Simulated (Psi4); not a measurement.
## Run report: SiH$_{3}$O, property calculation

- system: SiH$_{3}$O, multiplicity 2, SMILES [O][SiH3]
- method: PBE/6-311+G**, UKS (Psi4 1.11)

The geometry comes from this level: GFN2-xTB.

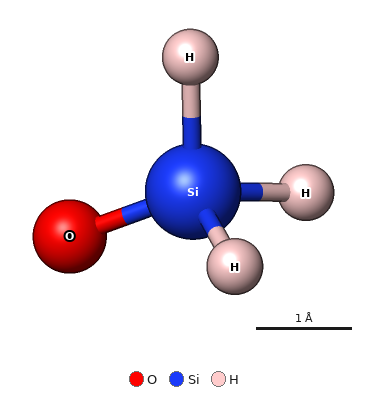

Fig. 1: The structure (ball-and-stick view, seen at a tilt). Bond lengths as drawn: H–Si 1.49 to 1.50 Å and O–Si 1.53 Å.

Input (calc.inp)
```
memory 1600 MB

molecule system {
  0 2
  O     -1.416610     0.267850     0.690210
  Si    -0.065850     0.007840     0.019870
  H     -0.120650    -0.242400    -1.447490
  H      0.685890    -1.159260     0.572930
  H      0.917210     1.125960     0.164480
  units angstrom
  symmetry c1
}

set {
  basis                6-311+G**
  reference            uks
  puream               true
  scf_type             pk
  dft_radial_points    99
  dft_spherical_points 590
  d_convergence        1e-05
  e_convergence        1e-05
  maxiter              150
}

energy_value, wavefunction = energy('pbe', return_wfn=True)
oeprop(wavefunction, 'DIPOLE', 'QUADRUPOLE', 'MULLIKEN_CHARGES', 'LOWDIN_CHARGES')
```

Launched with:
```bash
psi4 -n 1 calc.inp calc.out
```

Output
```
Psi4 1.11 release

   => Loading Basis Set <=

    Name: 6-311+G**
    Role: ORBITAL
    Keyword: BASIS

         ---------------------------------------------------------
                                   SCF
                              UKS Reference
                        1 Threads,   1525 MiB Core
         ---------------------------------------------------------

  ==> Geometry <==

    Molecular point group: c1
    Full point group: C1

    Geometry (in Angstrom), charge = 0, multiplicity = 2:

       Center              X                  Y                   Z               Mass
    ------------   -----------------  -----------------  -----------------  -----------------
         O           -0.927055120325     0.177932111142     0.458695116839    15.994914619570
         SI           0.423704879675    -0.082077888858    -0.211644883161    27.976926534650
         H            0.368904879675    -0.332317888858    -1.679004883161     1.007825032230
         H            1.175444879675    -1.249177888858     0.341415116839     1.007825032230
         H            1.406764879675     1.036042111142    -0.067034883161     1.007825032230

  Running in c1 symmetry.

  Rotational constants: A =      3.02907  B =      0.55249  C =      0.55102 [cm^-1]
  Rotational constants: A =  90809.23448  B =  16563.19029  C =  16519.15602 [MHz]
  Nuclear repulsion =   59.280886739717808

  Charge       = 0
  Multiplicity = 2
  Electrons    = 25
  Nalpha       = 13
  Nbeta        = 12

  ==> Algorithm <==

  SCF Algorithm Type is PK.
  DIIS enabled.
  MOM disabled.
  Fractional occupation disabled.
  Guess Type is SAD.
  Energy threshold   = 1.00e-05
  Density threshold  = 1.00e-05
  Integral threshold = 1.00e-12

  ==> Primary Basis <==

  Basis Set: 6-311+G**
    Blend: 6-311+G**
    Number of shells: 36
    Number of basis functions: 70
    Number of Cartesian functions: 72
    Spherical Harmonics?: true
    Max angular momentum: 2

  ==> DFT Potential <==

   => LibXC <=

    Version 7.1.2

   => Composite Functional: PBE <=

    PBE GGA Exchange-Correlation Functional

    Deriv               =              1
    GGA                 =           TRUE
    Meta                =          FALSE

    Exchange Hybrid     =          FALSE
    MP2 Hybrid          =          FALSE

   => Exchange Functionals <=

    1.0000     XC_GGA_X_PBE

   => Correlation Functionals <=

    1.0000     XC_GGA_C_PBE

   => LibXC Density Thresholds  <==

    XC_GGA_C_PBE:  1.00E-12
    XC_GGA_X_PBE:  1.00E-15

   => Molecular Quadrature <=

    Radial Scheme          =       TREUTLER
    Pruning Scheme         =           NONE
    Nuclear Scheme         =       TREUTLER

    Blocking Scheme        =         OCTREE
    BS radius alpha        =              1
    Pruning alpha          =              1
    Radial Points          =             99
    Spherical Points       =            590
    Total Points           =         282526
    Total Blocks           =           2108
    Max Points             =            256
    Max Functions          =             70
    Weights Tolerance      =       1.00E-15

  ==> Integral Setup <==

  Using in-core PK algorithm.
   Calculation information:
      Number of atoms:                   5
      Number of AO shells:              36
      Number of primitives:             62
      Number of atomic orbitals:        72
      Number of basis functions:        70

      Integral cutoff                 1.00e-12
      Number of threads:                 1

  Performing in-core PK
  Using 6177710 doubles for integral storage.
  We computed 217083 shell quartets total.
  Whereas there are 222111 unique shell quartets.

  ==> DiskJK: Disk-Based J/K Matrices <==

    J tasked:                  Yes
    K tasked:                   No
    wK tasked:                  No
    Memory [MiB]:              658
    Schwarz Cutoff:          1E-12

  Cached 100.0% of DFT collocation blocks in 0.474 [GiB].

  Minimum eigenvalue in the overlap matrix is 2.4642476425E-03.
  Reciprocal condition number of the overlap matrix is 4.0390502784E-04.
    Using symmetric orthogonalization.

  ==> Pre-Iterations <==

  SCF Guess: Superposition of Atomic Densities via on-the-fly atomic UHF (no occupation information).

   -------------------------
    Irrep   Nso     Nmo
   -------------------------
     A         70      70
   -------------------------
    Total      70      70
   -------------------------

  ==> Iterations <==

                        Total Energy        Delta E     RMS |[F,P]|

   @UKS iter SAD:  -365.88153550247961   -3.65882e+02   0.00000e+00
   @UKS iter   1:  -365.88748551582103   -5.95001e-03   1.31795e-02 ADIIS/DIIS
   @UKS iter   2:  -359.66064876075154    6.22684e+00   3.58854e-02 ADIIS/DIIS
   @UKS iter   3:  -366.18171721809165   -6.52107e+00   4.67621e-03 ADIIS/DIIS
   @UKS iter   4:  -366.19843899193222   -1.67218e-02   3.51212e-03 ADIIS/DIIS
   @UKS iter   5:  -366.22988409247500   -3.14451e-02   1.40040e-03 ADIIS/DIIS
   @UKS iter   6:  -366.23497566932724   -5.09158e-03   4.30359e-04 ADIIS/DIIS
   @UKS iter   7:  -366.23543840308628   -4.62734e-04   1.57608e-04 ADIIS/DIIS
   @UKS iter   8:  -366.23551547342265   -7.70703e-05   5.25971e-05 DIIS
   @UKS iter   9:  -366.23552745687789   -1.19835e-05   2.70751e-05 DIIS
   @UKS iter  10:  -366.23552999842701   -2.54155e-06   1.31035e-05 DIIS
   @UKS iter  11:  -366.23553041717804   -4.18751e-07   1.27589e-05 DIIS
   @UKS iter  12:  -366.23553104855654   -6.31378e-07   1.19004e-05 DIIS
   @UKS iter  13:  -366.23553221300972   -1.16445e-06   1.03151e-05 DIIS
   @UKS iter  14:  -366.23553489059731   -2.67759e-06   4.30995e-06 DIIS
  Energy and wave function converged.

  ==> Post-Iterations <==

   Electrons on quadrature grid:
      Nalpha   =   13.0000000572 ; deviation = 5.725e-08
      Nbeta    =   12.0000000296 ; deviation = 2.965e-08
      Ntotal   =   25.0000000869 ; deviation = 8.689e-08

   @Spin Contamination Metric:   4.211447279E-03
   @S^2 Expected:                7.500000000E-01
   @S^2 Observed:                7.542114473E-01
   @S   Expected:                5.000000000E-01
   @S   Observed:                5.000000000E-01

    Orbital Energies [Eh]
    ---------------------

    Alpha Occupied:

       1A    -65.410990     2A    -18.784112     3A     -5.074377
       4A     -3.485159     5A     -3.484573     6A     -3.482583
       7A     -0.921049     8A     -0.497925     9A     -0.389126
      10A     -0.359618    11A     -0.351960    12A     -0.313962
      13A     -0.276231

    Alpha Virtual:

      14A     -0.030180    15A     -0.009392    16A      0.022393
      17A      0.027643    18A      0.033121    19A      0.041023
      20A      0.068255    21A      0.098190    22A      0.164342
      23A      0.173315    24A      0.195421    25A      0.232075
      26A      0.234084    27A      0.240182    28A      0.314150
      29A      0.314755    30A      0.329543    31A      0.398502
      32A      0.514270    33A      0.515260    34A      0.519644
      35A      0.759775    36A      0.777814    37A      0.936198
      38A      0.964010    39A      0.993260    40A      0.995418
      41A      1.106323    42A      1.111046    43A      1.161226
      44A      1.190228    45A      1.328299    46A      1.343050
      47A      1.355758    48A      1.495625    49A      1.511340
      50A      1.631851    51A      1.804797    52A      1.970592
      53A      2.007377    54A      2.428808    55A      2.463631
      56A      2.583454    57A      2.688393    58A      2.690524
      59A      2.804476    60A      2.847652    61A      3.346639
      62A      4.778114    63A      4.828671    64A      4.942369
      65A      5.565091    66A     11.193459    67A     11.202636
      68A     11.385116    69A     49.391279    70A    140.467100

    Beta Occupied:

       1A    -65.411250     2A    -18.767682     3A     -5.074681
       4A     -3.485573     5A     -3.484921     6A     -3.482948
       7A     -0.882383     8A     -0.486946     9A     -0.349114
      10A     -0.347233    11A     -0.339573    12A     -0.263435

    Beta Virtual:

      13A     -0.255623    14A     -0.027241    15A     -0.006070
      16A      0.027645    17A      0.029073    18A      0.039649
      19A      0.042788    20A      0.070160    21A      0.104687
      22A      0.175905    23A      0.177484    24A      0.198276
      25A      0.236545    26A      0.238157    27A      0.240941
      28A      0.318104    29A      0.323804    30A      0.332177
      31A      0.406513    32A      0.515184    33A      0.519583
      34A      0.521609    35A      0.772092    36A      0.779753
      37A      0.946181    38A      1.003640    39A      1.004935
      40A      1.013006    41A      1.108869    42A      1.111958
      43A      1.162972    44A      1.207344    45A      1.350781
      46A      1.358704    47A      1.371293    48A      1.514732
      49A      1.519261    50A      1.647936    51A      1.821881
      52A      1.993686    53A      2.013341    54A      2.457402
      55A      2.477906    56A      2.598399    57A      2.744451
      58A      2.751886    59A      2.857349    60A      2.860589
      61A      3.372503    62A      4.845355    63A      4.863491
      64A      4.958556    65A      5.565180    66A     11.193418
      67A     11.202147    68A     11.385328    69A     49.409502
      70A    140.466785

    Final Occupation by Irrep:
              A
    DOCC [    12 ]
    SOCC [     1 ]
    NA   [    13 ]
    NB   [    12 ]

  @UKS Final Energy:  -366.23553489059731

   => Energetics <=

    Nuclear Repulsion Energy =             59.2808867397178076
    One-Electron Energy =                -624.2448620721495445
    Two-Electron Energy =                 229.1066610990111201
    DFT Exchange-Correlation Energy =     -30.3782206571767652
    Empirical Dispersion Energy =           0.0000000000000000
    VV10 Nonlocal Energy =                  0.0000000000000000
    Total Energy =                       -366.2355348905973074

  UHF NO Occupations:
  HONO-2 :   11  A 1.9997237
  HONO-1 :   12  A 1.9986243
  HONO-0 :   13  A 1.0000000
  LUNO+0 :   14  A 0.0013757
  LUNO+1 :   15  A 0.0002763
  LUNO+2 :   16  A 0.0002044
  LUNO+3 :   17  A 0.0001470

Computation Completed

Properties will be evaluated at   0.000000,   0.000000,   0.000000 [a0]

Properties computed using the SCF density matrix

 Multipole Moments:

 ------------------------------------------------------------------------------------
     Multipole            Electronic (a.u.)      Nuclear  (a.u.)        Total (a.u.)
 ------------------------------------------------------------------------------------

 L = 1.  Multiply by 2.5417464519 to convert [e a0] to [Debye]
 Dipole X            :         -2.0066675            2.7713627            0.7646952
 Dipole Y            :          0.4688901           -0.5122806           -0.0433905
 Dipole Z            :          1.1227177           -1.3192028           -0.1964852
 Magnitude           :                                                    0.7907262

 ------------------------------------------------------------------------------------

	total time  =         11 seconds =       0.18 minutes

Properties will be evaluated at   0.000000,   0.000000,   0.000000 [a0]
OEProp: No title given, name of density matrix used for the following properties is 'SCF alpha density'

 Multipole Moments:

 ------------------------------------------------------------------------------------
     Multipole            Electronic (a.u.)      Nuclear  (a.u.)        Total (a.u.)
 ------------------------------------------------------------------------------------

 L = 1.  Multiply by 2.5417464519 to convert [e a0] to [Debye]
 Dipole X            :         -2.0066675            2.7713627            0.7646952
 Dipole Y            :          0.4688901           -0.5122806           -0.0433905
 Dipole Z            :          1.1227177           -1.3192028           -0.1964852
 Magnitude           :                                                    0.7907262

 L = 2.  Multiply by 1.3450342976 to convert [e a0^2] to [Debye ang]
 Quadrupole XX       :        -61.9382963           46.0151702          -15.9231261
 Quadrupole XY       :          7.5260944           -6.9277373            0.5983571
 Quadrupole XZ       :         18.4614390          -17.7471766            0.7142625
 Quadrupole YY       :        -25.2615656           11.0412234          -14.2203422
 Quadrupole YZ       :         -3.6790493            3.4216373           -0.2574121
 Quadrupole ZZ       :        -34.7900290           18.7496432          -16.0403859
 Traceless XX        :        -21.2749993           20.7464913           -0.5285080
 Traceless YY        :         15.4017314          -14.2274555            1.1742758
 Traceless ZZ        :          5.8732679           -6.5190358           -0.6457678

 ------------------------------------------------------------------------------------
  Mulliken Charges: (a.u.)
   Center  Symbol    Alpha    Beta     Spin     Total
       1     O     4.51937  3.78977  0.72960 -0.30915
       2    SI     6.73372  6.78059 -0.04688  0.48569
       3     H     0.54735  0.54575  0.00160 -0.09309
       4     H     0.58910  0.46518  0.12391 -0.05428
       5     H     0.61047  0.41871  0.19176 -0.02917

   Total alpha = 13.00000, Total beta = 12.00000, Total charge = -0.00000

  Lowdin Charges: (a.u.)
   Center  Symbol    Alpha    Beta     Spin     Total
       1     O     4.57044  3.85908  0.71136 -0.42953
       2    SI     6.71472  6.68967  0.02505  0.59561
       3     H     0.55111  0.54918  0.00193 -0.10029
       4     H     0.57557  0.47256  0.10300 -0.04813
       5     H     0.58816  0.42950  0.15866 -0.01767

  Total alpha = 13.00000, Total beta = 12.00000, Total charge =  0.00000

    Psi4 run time: 0:00:11.92
```

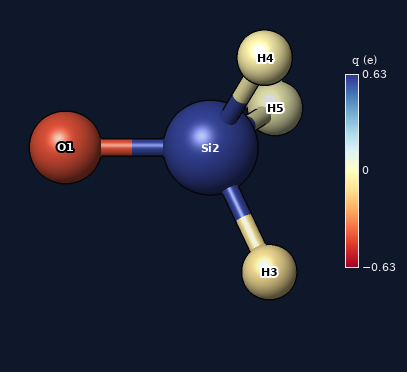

Fig. 2: Löwdin charges, as the colour of each atom (ball-and-stick view, seen on its broad side; atoms are numbered from 1 in the order of the input). By element: O −0.43, Si +0.60 and H −0.10 to −0.02 e.

Key numbers

- outcome: converged
- total energy: −366.235535 hartree
- basis functions: 70
- ⟨S²⟩: 0.754
- dipole moment: 2.01 D
- hardware: 1 thread of Intel Xeon (Sapphire Rapids), 16 GiB of memory available, shared host
- wall time: 13 s
- peak memory: 0.75 GiB
